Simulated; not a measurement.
## (ZnSe)2(BeTe)1 [001] superlattice, started as zinc blende: phonon inputs changed

Wanted: the effect of changed and faulty phonon settings on (ZnSe)2(BeTe)1 [001] superlattice, started as zinc blende.

Main program and level: unnamed code; DFT PBE, scalar-relativistic, plane waves, PAW.

The structure was built from a prototype and need not be the compound's stable phase.

## Step 1: Starting point

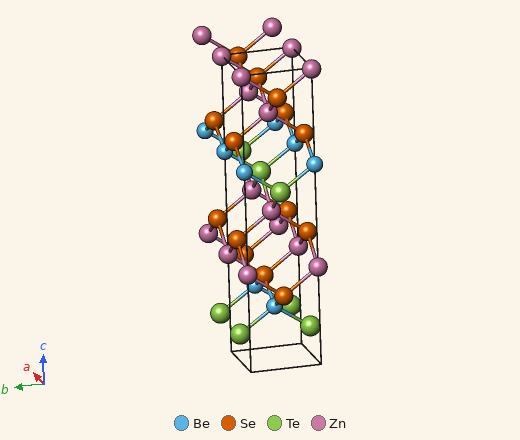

The starting structure, seen from a free direction (beryllium blue, selenium orange, tellurium green, zinc pink). 2×1×1 cells are drawn. This picture shows the conventional cell, with its axes. Some periodic images of atoms are drawn too.

Coordinates:

```cif
data_structure
_symmetry_space_group_name_H-M 'P 1'
_symmetry_Int_Tables_number 1
_cell_length_a 4.0367
_cell_length_b 4.0143
_cell_length_c 9.0667
_cell_angle_alpha 102.790
_cell_angle_beta 77.138
_cell_angle_gamma 90.000
_cell_volume 139.49
loop_
_atom_site_label
_atom_site_type_symbol
_atom_site_fract_x
_atom_site_fract_y
_atom_site_fract_z
_atom_site_occupancy
Be1 Be 0.67484 0.32516 0.65033 1
Se2 Se 0.41268 0.08732 0.17464 1
Se3 Se 0.74375 0.75625 0.51250 1
Te4 Te 0.09415 0.40585 0.81170 1
Zn5 Zn 0.99630 0.00370 0.00741 1
Zn6 Zn 0.32829 0.67171 0.34343 1
```

## Step 2: Modes at Γ

The cell comes from relaxations at this level that are not shown. The zone centre is the only wavevector solved here; it holds the modes that light can see, as far as symmetry allows. No field response is asked.

Contents of input.yaml:

```yaml
crystal:
  lattice:
    - [2.8543723049, 2.8543723049, 0.0]
    - [-2.8385553769, 2.8385553769, 0.0]
    - [2.8464638409, 0.007908464, 8.6083080348]
  atoms:
    - { symbol: Be, position: [0.6748361077, 0.3251638923, 0.6503277846] }
    - { symbol: Se, position: [0.4126811844, 0.0873188156, 0.1746376313] }
    - { symbol: Se, position: [0.743750737, 0.756249263, 0.512498526] }
    - { symbol: Te, position: [0.094148181, 0.405851819, 0.811703638] }
    - { symbol: Zn, position: [-0.0037028588, 0.0037028588, 0.0074057176] }
    - { symbol: Zn, position: [0.3282866487, 0.6717133513, 0.3434267026] }
kpoints:
  mp_grid: { grid: [8, 8, 8] }
hamiltonian:
  xc: pbe
scf:
  occupations: { method: fixed }
output:
  eigenvalues: true
phonons:
  method: dfpt
```

Command:

```sh
$ dft run input.yaml --threads 8 --pin off --max-ram 14336MiB --backend cpu --events-out ev --progress --plain --runs-dir out
```

Numbers of over 12 decimals in the logs are rounded to 6 here.

The log of the run:

```text
Warning: crystal.symmetry: narrowed to the stabiliser of the run's FFT grids — unitary ops 4 → 1. A phonons.method: dfpt run fills in the rows of the dynamical matrix that it does not solve by its symmetry operations, which is exact only for operations that map its FFT grids onto themselves: filled in by any other, the frequencies could depend on the order in which like atoms are typed, or, by more than the grids' own error, on where the crystal sits among the grids' points. Excluded: 3 operations. The run can therefore solve more perturbations, solve them on more k-points, or both, and cost more. [rest of the remark cut]
Engine: dft, aarch64-unknown-linux-gnu
Pseudopotentials: kind: paw
Pseudopotential: Be, paw, valence charge 2, recommended cutoff 420 eV (normal), Be.paw
Pseudopotential: Se, paw, valence charge 16, recommended cutoff 420 eV (normal), Se.paw
Pseudopotential: Te, paw, valence charge 16, recommended cutoff 420 eV (normal), Te.paw
Pseudopotential: Zn, paw, valence charge 12, recommended cutoff 420 eV (normal), Zn.paw
Functional definition: PBE
  parameter kappa = 0.804
  parameter beta = 0.066725
  exchange = pbe_x(kappa = kappa, mu = beta*pi^2/3)
  correlation = pbe_c(beta = beta)
Crystal: 6 atoms, lattice volume = 139.494 Å³
Basis set: ecut = 420 eV, 2737 PW (Γ), exchange–correlation on 54×54×128 points (8 copies of the dense FFT grid, shifted against one another)
Bands: 45, of which v1, the nominal top of the filled ones, is band 37 counted from 1 (36 counted from 0)
Symmetry: 4 space group operations
k-points: 260 of 512 (irreducible under 1 space group operation, time reversal used)
Non-local potential: Be, projectors of the file, l = 0: 2, l = 1: 2, l = 2: 1
Non-local potential: Se, projectors of the file, l = 0: 2, l = 1: 2, l = 2: 3, l = 3: 1
Non-local potential: Te, projectors of the file, l = 0: 2, l = 1: 2, l = 2: 2, l = 3: 2
Non-local potential: Zn, projectors of the file, l = 0: 2, l = 1: 2, l = 2: 3, l = 3: 1
PAW form: soft (Blöchl's): semilocal exchange-correlation on the pseudo side does not see the compensation charge
PAW one-centre angular grid: Be, 110 points (default); XC on 64 Gauss nodes
PAW one-centre angular grid: Se, 590 points (default); XC on 64 Gauss nodes
PAW one-centre angular grid: Te, 590 points (default); XC on 64 Gauss nodes
PAW one-centre angular grid: Zn, 590 points (default); XC on 64 Gauss nodes
Initial density: superposition of atomic densities (neutral atoms: chi_scale 0, normalization atom), corrected by the library's trained network
Initial wavefunctions: pseudopotential atomic-orbital guess
Functional: x = pbe(κ = 0.804, μ = 0.219515), c = pbe(β = 0.066725)
SCF iter   1: F=—  HF=-24652.484372 eV  |F-HF|=—  |Δ(HF+E_count)|=         —  Δρ=8.70e-4  dr2=2.63e-3  ethr=1.77e-3  ⟨swp⟩=5.7  Hψ=43380  notcnv=0  defer=1493
preconditioner: auto → Resta (q_TF=auto, 2.455 Å⁻¹)  ε∞=5.0  [insulator: Δε(μ)=1.380 eV  Ē_g=10.415 eV  n_scr=42 (ndim 8)  ℏωp=20.9 eV  f_vac=0.076  ε∞_Penn≈5.0]
SCF iter   2: F=—  HF=-24652.483862 eV  |F-HF|=—  |Δ(HF+E_count)|=   5.10e-4  Δρ=5.28e-4  dr2=1.23e-3  ethr=3.55e-6  ⟨swp⟩=2.6  Hψ=21504  notcnv=0  defer=1560
SCF iter   3: F=—  HF=-24652.483727 eV  |F-HF|=—  |Δ(HF+E_count)|=   1.36e-4  Δρ=2.32e-4  dr2=9.93e-5  ethr=1.66e-6  ⟨swp⟩=2.2  Hψ=17733  notcnv=0  defer=1560
SCF iter   4: F=—  HF=-24652.483727 eV  |F-HF|=—  |Δ(HF+E_count)|=   1.87e-7  Δρ=1.44e-4  dr2=3.10e-5  ethr=1.34e-7  ⟨swp⟩=2.0  Hψ=20662  notcnv=0  defer=1522
SCF iter   5: F=—  HF=-24652.483724 eV  |F-HF|=—  |Δ(HF+E_count)|=   3.10e-6  Δρ=8.69e-5  dr2=1.23e-5  ethr=4.18e-8  ⟨swp⟩=2.0  Hψ=15982  notcnv=0  defer=1129
SCF iter   6: F=—  HF=-24652.483726 eV  |F-HF|=—  |Δ(HF+E_count)|=   1.87e-6  Δρ=3.05e-5  dr2=2.54e-6  ethr=1.66e-8  ⟨swp⟩=2.0  Hψ=17583  notcnv=0  defer=922
SCF iter   7: F=—  HF=-24652.483727 eV  |F-HF|=—  |Δ(HF+E_count)|=   1.55e-6  Δρ=1.10e-5  dr2=2.99e-7  ethr=3.44e-9  ⟨swp⟩=2.0  Hψ=20680  notcnv=0  defer=758
SCF iter   8: F=—  HF=-24652.483728 eV  |F-HF|=—  |Δ(HF+E_count)|=   3.70e-7  Δρ=4.83e-6  dr2=3.32e-8  ethr=4.04e-10  ⟨swp⟩=2.0  Hψ=16605  notcnv=0  defer=758
SCF iter   9: F=—  HF=-24652.483728 eV  |F-HF|=—  |Δ(HF+E_count)|=   3.30e-8  Δρ=3.55e-6  dr2=1.31e-8  ethr=4.48e-11  ⟨swp⟩=2.0  Hψ=16523  notcnv=0  defer=759
SCF iter  10: F=—  HF=-24652.483728 eV  |F-HF|=—  |Δ(HF+E_count)|=  9.31e-10  Δρ=7.14e-7  dr2=1.08e-9  ethr=1.78e-11  ⟨swp⟩=2.0  Hψ=15977  notcnv=0  defer=759
SCF iter  11: F=—  HF=-24652.483728 eV  |F-HF|=—  |Δ(HF+E_count)|=   1.46e-9  Δρ=2.77e-7  dr2=1.57e-10  ethr=1.46e-12  ⟨swp⟩=2.0  Hψ=19362  notcnv=0  defer=759
SCF iter  12: F=-24652.483728 eV  HF=-24652.483728 eV  |F-HF|=2.55e-11  |Δ(HF+E_count)|=  1.24e-10  Δρ=9.98e-8  dr2=1.79e-11  ethr=1.00e-12  ⟨swp⟩=14.2  Hψ=81454  notcnv=0
SCF 1 converged in 12 iterations: F = -24652.483728 eV  dr2 = 1.79e-11
  greatest PAW one-centre occupation: 1.000 electrons in one spin orbital (limit 2), on the Se atom at site 1 (counted from 0), in its partial waves of l = 2
DFPT response loops at Γ: preconditioner auto → Resta (q_TF=auto, 2.455 Å⁻¹)  ε∞=6.6 (no band partly filled); β = 1.00, the filter's whole step (`scf.mixing.beta` (0.50) is not read by the response loops at its default; to damp them type it under 1.00, their step now; it binds the ground state too); Broyden in place of MSR1
SCF converged after 12 iterations
Free energy (F): -24652.483728 eV
Harris-Foulkes:  -24652.483728 eV  (|F-HF|=2.55e-11)
Internal energy: -24652.483728 eV  (E = F + TS)
E sigma→0 (E₀):  -24652.483728 eV
Fermi energy:    6.927437 eV
--- Per-component energies (eV) ---
  E_band       = -1051.170953
  E_kinetic    = 697.914257
  E_local      = -10578.972847  (includes V_loc(G=0)·N_el)
  E_nonlocal   = -268.837300
  E_hartree    = 5130.587935
  E_xc         = -625.435962
  E_vxc        = -423.452451  (∫ρ·V_xc dr)
  E_paw        = -12201.295215  (= ΣΔE_a)
  E_vpaw       = -738.996338  (= ΣTr[D̂ρ^β])
  E_aug_tail   = -0.002106  (compensation charges beyond the density's cutoff)
  E_ewald      = -6806.442490
  E_smearing   = -0.000000  (= −TS)
  E_closure    = -0.000000  (closes the sum)
  Σ components = -24652.483728   (vs F -24652.483728, Δ=0.00e0)
--- Band table (eV; the first three rows and the last of 260) ---
  k-point 0: bands = [... 33 lower, 5.1729, 6.5008, 6.6558, 6.9274, 8.2945, 9.3944, 9.8945, 10.4931, ... 4 higher]
  k-point 1: bands = [... 33 lower, 5.2168, 6.2981, 6.6005, 6.8846, 8.4812, 9.3867, 9.9333, 10.4252, ... 4 higher]
  k-point 2: bands = [... 33 lower, 5.3260, 5.8549, 6.4505, 6.7754, 8.8192, 9.4373, 9.9750, 10.4173, ... 4 higher]
  k-point 259: bands = [... 33 lower, 3.9316, 4.0634, 4.4459, 4.5048, 9.3262, 9.5998, 10.7467, 10.9768, ... 4 higher]
--- Phonons (Γ-DFPT): 18 representative perturbations + reference, on 260 of 512 k-points (Σ response iterations 73) ---
  ASR residual: 1.230e-4 → 0.000e0 eV/Å²; symmetrization residual: 1.591e-6 eV/Å²
  The last average, over the group as it would stand without the narrowing to the FFT grids, took up to 1.346e-5 eV/Å² of the zone centre's force constants
  ASR residual per site (eV/Å²): 1.23e-4 4.61e-5 2.02e-5 1.83e-5 9.28e-6 3.30e-5
  Γ frequencies (cm⁻¹): 0.00 0.00 0.00 62.38 64.09 80.12 91.37 130.64 151.14 179.30 194.88 195.55 196.70 206.21 214.08 337.33 433.53 476.79
  non-analytic LO–TO correction: not included (Born effective charges unavailable; polar crystals: no LO–TO splitting at Γ)
```

Elapsed: 15 min, on 8 threads of Arm Neoverse N1, shared host; peak memory 5.4 GiB; 1.9 h of CPU time.

This step gave:

- gap on the k-mesh: 1.367 eV
- volume per atom: 23.25 Å³
- sum-rule residual before enforcement: 1.23e-4 eV/Å²
- point group: mm2
- highest optical mode at the zone centre (no LO-TO term): 476.8 cm⁻¹
- lowest optical zone-centre mode: 62.38 cm⁻¹

Without the LO-TO term. Patterns of degenerate modes are one choice out of their space. Modes at Γ, with each element's share of the kinetic energy:

| mode | frequency (cm⁻¹) | symmetry | Be % | Se % | Te % | Zn % |
| --- | --- | --- | --- | --- | --- | --- |
| 1 | 0.0 | acoustic | 2 | 37 | 30 | 31 |
| 2 | 0.0 | acoustic | 2 | 37 | 30 | 31 |
| 3 | 0.0 | acoustic | 2 | 37 | 30 | 31 |
| 4 | 62.4 | B1 | 0 | 23 | 26 | 51 |
| 5 | 64.1 | B2 | 1 | 36 | 10 | 53 |
| 6 | 80.1 | B2 | 3 | 13 | 53 | 31 |
| 7 | 91.4 | B1 | 8 | 74 | 2 | 15 |
| 8 | 130.6 | A1 | 0 | 20 | 51 | 30 |
| 9 | 151.1 | A1 | 1 | 72 | 5 | 22 |
| 10 | 179.3 | B1 | 0 | 4 | 41 | 55 |
| 11 | 194.9 | B2 | 0 | 53 | 2 | 45 |
| 12 | 195.6 | B2 | 0 | 60 | 0 | 40 |
| 13 | 196.7 | B1 | 0 | 52 | 1 | 47 |
| 14 | 206.2 | A1 | 0 | 48 | 1 | 52 |
| 15 | 214.1 | A1 | 0 | 22 | 12 | 66 |
| 16 | 337.3 | B1 | 90 | 10 | 0 | 0 |
| 17 | 433.5 | B2 | 94 | 1 | 5 | 0 |
| 18 | 476.8 | A1 | 96 | 2 | 1 | 0 |

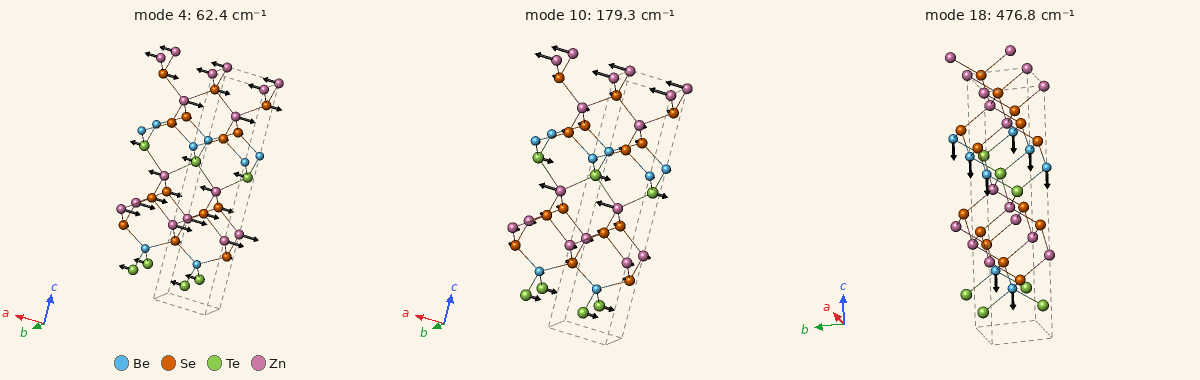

Displacement patterns of modes 4, 10 and 18 at Γ; arrows are exaggerated. 2×1×1 conventional cells are drawn. Some periodic images of atoms are drawn too.

Before it was imposed, the acoustic sum rule was missed by 1.2e-4 eV/Å². Small misses are needed for a sound result but don't prove that mesh and cutoff are converged. The lowest optical mode is real, 62.4 cm⁻¹.

## Step 3: Test: the unrelaxed cell

The change under test: the unrelaxed cell. Away from rest the second derivatives are not those of a minimum. Against the base run the input also has a 2×2×2 q mesh and a cap on SCF iterations.

Contents of input.yaml:

```yaml
crystal:
  lattice:
    - [2.82833, 2.82833, 0.0]
    - [-2.82833, 2.82833, 0.0]
    - [2.82833, 0.0, 8.485]
  atoms:
    - { symbol: Be, position: [0.666667, 0.333333, 0.666667] }
    - { symbol: Se, position: [0.416667, 0.083333, 0.166667] }
    - { symbol: Se, position: [0.75, 0.75, 0.5] }
    - { symbol: Te, position: [0.083333, 0.416667, 0.833333] }
    - { symbol: Zn, position: [0.0, 0.0, 0.0] }
    - { symbol: Zn, position: [0.333333, 0.666667, 0.333333] }
kpoints:
  mp_grid: { grid: [8, 8, 8] }
hamiltonian:
  xc: pbe
scf:
  occupations: { method: fixed }
  max_iter: 50
output:
  eigenvalues: true
phonons:
  method: dfpt
  dielectric: true
  rigid_motions: translations
  qmesh: [2, 2, 2]
  temperatures: { t_max: 1000, t_step: 50 }
  qpath:
    path:
      - [[0.0, 0.0, 0.0], [0.0, 0.0, -0.5], [0.0, -0.47281689, -0.26359156]]
      - [[0.0, -0.52718311, 0.26359156], [0.0, 0.0, 0.0], [-0.52748689, 0.0, -0.26374345]]
      - [[-0.47251311, 0.0, -0.73625655], [0.0, 0.0, -0.5]]
      - [[0.0, 0.0, 0.0], [0.0, -0.5, 0.0], [-0.5, -0.5, -0.25], [-0.5, 0.0, -0.5], [0.0, 0.0, 0.0], [-0.5, -0.5, 0.0], [-0.5, -0.5, -0.25]]
    npoints: 10
```

The log of the run:

```text
Warning: the atoms were moved onto the symmetric positions of the space group found under crystal.symmetry.tolerance 1.0e-5 (fractional; no operation is sought that the atoms, as they stand in a round, miss by more than twice it, and no atom is moved by as much as it), and the run uses the moved positions. Before a round's move an operation carried an atom to 5.66e-6 Å from where it should land, the largest such dist [...]
Warning: phonons: the dynamical matrix that this run interpolates holds no multipole term above the dipole-dipole one, and a site of this crystal is no centre of inversion, so its interpolated transverse optical and acoustic branches and sound speeds can stay off near Gamma, and the density of states and the thermodynamics with them. What a run solves at a wave vector of phonons.qpoints, Gamma apart, where the deck admits one, is free of this, and under fd what a larger phonons.supercell samples
Warning: crystal.symmetry: narrowed to the stabiliser of the run's FFT grids — unitary ops 4 → 1. A phonons.method: dfpt run fills in the rows of the dynamical matrix that it does not solve by its symmetry operations, which is exact only for operations that map its FFT grids onto themselves: filled in by any other, the frequencies could depend on the order in which like atoms are typed, or, by more than the grids' own error, on where the crystal sits among the grids' points. Excluded: 3 operations. The run can therefore solve more perturbations, solve them on more k-points, or both, and cost more. [rest of the remark cut]
[... 11 set-up lines as in the run before ...]
Crystal: 6 atoms, lattice volume = 135.751 Å³
Basis set: ecut = 420 eV, 2625 PW (Γ), exchange–correlation on 54×54×120 points (8 copies of the dense FFT grid, shifted against one another)
Bands: 45, of which v1, the nominal top of the filled ones, is band 37 counted from 1 (36 counted from 0)
[... 1 set-up line as in the run before ...]
k-points: 260 of 512 (irreducible under 1 space group operation, time reversal used)
[... 12 set-up lines as in the run before ...]
SCF iter   1: F=—  HF=-24652.121651 eV  |F-HF|=—  |Δ(HF+E_count)|=         —  Δρ=7.09e-4  dr2=8.63e-4  ethr=1.77e-3  ⟨swp⟩=5.5  Hψ=42686  notcnv=0  defer=1435
preconditioner: auto → Resta (q_TF=auto, 2.466 Å⁻¹)  ε∞=5.0  [insulator: Δε(μ)=1.843 eV  Ē_g=10.565 eV  n_scr=42 (ndim 8)  ℏωp=21.1 eV  f_vac=0.069  ε∞_Penn≈5.0]
SCF iter   2: F=—  HF=-24652.121537 eV  |F-HF|=—  |Δ(HF+E_count)|=   1.15e-4  Δρ=5.77e-4  dr2=1.37e-3  ethr=1.17e-6  ⟨swp⟩=2.9  Hψ=24663  notcnv=0  defer=1560
SCF iter   3: F=—  HF=-24652.121337 eV  |F-HF|=—  |Δ(HF+E_count)|=   2.00e-4  Δρ=2.90e-4  dr2=3.37e-4  ethr=1.17e-6  ⟨swp⟩=2.0  Hψ=13327  notcnv=0  defer=1559
SCF iter   4: F=—  HF=-24652.121325 eV  |F-HF|=—  |Δ(HF+E_count)|=   1.18e-5  Δρ=9.84e-5  dr2=1.28e-5  ethr=4.55e-7  ⟨swp⟩=2.0  Hψ=16909  notcnv=0  defer=1558
SCF iter   5: F=—  HF=-24652.121329 eV  |F-HF|=—  |Δ(HF+E_count)|=   3.61e-6  Δρ=7.27e-5  dr2=7.50e-6  ethr=1.73e-8  ⟨swp⟩=2.0  Hψ=20689  notcnv=0  defer=959
SCF iter   6: F=—  HF=-24652.121330 eV  |F-HF|=—  |Δ(HF+E_count)|=   8.60e-7  Δρ=3.24e-5  dr2=2.10e-6  ethr=1.01e-8  ⟨swp⟩=2.0  Hψ=15959  notcnv=0  defer=837
SCF iter   7: F=—  HF=-24652.121329 eV  |F-HF|=—  |Δ(HF+E_count)|=   7.92e-7  Δρ=1.14e-5  dr2=3.01e-7  ethr=2.84e-9  ⟨swp⟩=2.0  Hψ=20682  notcnv=0  defer=683
SCF iter   8: F=—  HF=-24652.121329 eV  |F-HF|=—  |Δ(HF+E_count)|=   2.53e-7  Δρ=5.31e-6  dr2=5.10e-8  ethr=4.07e-10  ⟨swp⟩=2.0  Hψ=16400  notcnv=0  defer=684
SCF iter   9: F=—  HF=-24652.121329 eV  |F-HF|=—  |Δ(HF+E_count)|=   4.44e-9  Δρ=3.14e-6  dr2=1.78e-8  ethr=6.90e-11  ⟨swp⟩=2.0  Hψ=16063  notcnv=0  defer=684
SCF iter  10: F=—  HF=-24652.121329 eV  |F-HF|=—  |Δ(HF+E_count)|=  9.97e-10  Δρ=7.16e-7  dr2=8.35e-10  ethr=2.40e-11  ⟨swp⟩=2.0  Hψ=18094  notcnv=0  defer=684
SCF iter  11: F=—  HF=-24652.121329 eV  |F-HF|=—  |Δ(HF+E_count)|=  4.26e-10  Δρ=3.23e-7  dr2=1.55e-10  ethr=1.13e-12  ⟨swp⟩=2.0  Hψ=19394  notcnv=0  defer=684
SCF iter  12: F=-24652.121329 eV  HF=-24652.121329 eV  |F-HF|=1.09e-11  |Δ(HF+E_count)|=  2.22e-10  Δρ=8.60e-8  dr2=1.66e-11  ethr=1.00e-12  ⟨swp⟩=14.1  Hψ=81156  notcnv=0
SCF 1 converged in 12 iterations: F = -24652.121329 eV  dr2 = 1.66e-11
[...]
NSCF: frozen V_eff on 3 k-points
DFPT response loops at Γ: preconditioner auto → Resta (q_TF=auto, 2.466 Å⁻¹)  ε∞=5.7 (no band partly filled); β = 1.00, the filter's whole step (`scf.mixing.beta` (0.50) is not read by the response loops at its default; to damp them type it under 1.00, their step now; it binds the ground state too); Broyden in place of MSR1
```

Elapsed: 14 min, on 8 threads; peak memory 6.2 GiB.

The run was cut off at the time limit after its SCF cycle had converged; no result of it is taken.

The program's message: “Warning: the atoms were moved onto the symmetric positions of the space group found under crystal.symmetry.tolerance 1.0e-5 (fractional; no operation is sought that the atoms, as they stand in a round …”

The fault put into the input: phonons at the unrelaxed input cell.

## Step 4: Summary of results

```
highest optical mode at the zone centre (no LO-TO term), base : 477 cm⁻¹
lowest optical zone-centre mode, base                         : 62.4 cm⁻¹
```

With the unrelaxed cell the run was stopped at its time limit after 839 s, which says nothing on the setting. Spin-orbit coupling is left out, which can matter for the heavy elements here. The starting cell was built on a prototype and not taken from a measurement, so the phase need not exist. These are harmonic frequencies at zero temperature: anharmonic shifts, linewidths and thermal expansion are left out.

[Logs are printed without paths, hosts, clocks, repeated set-up lines and the standing remarks that a program may print on its own settings, such as how far it seeks lower states.]

[Hosts, paths, dates, database ids (printed as entryN), source tags and the programs' standing remarks are cut or masked in the printed files.]
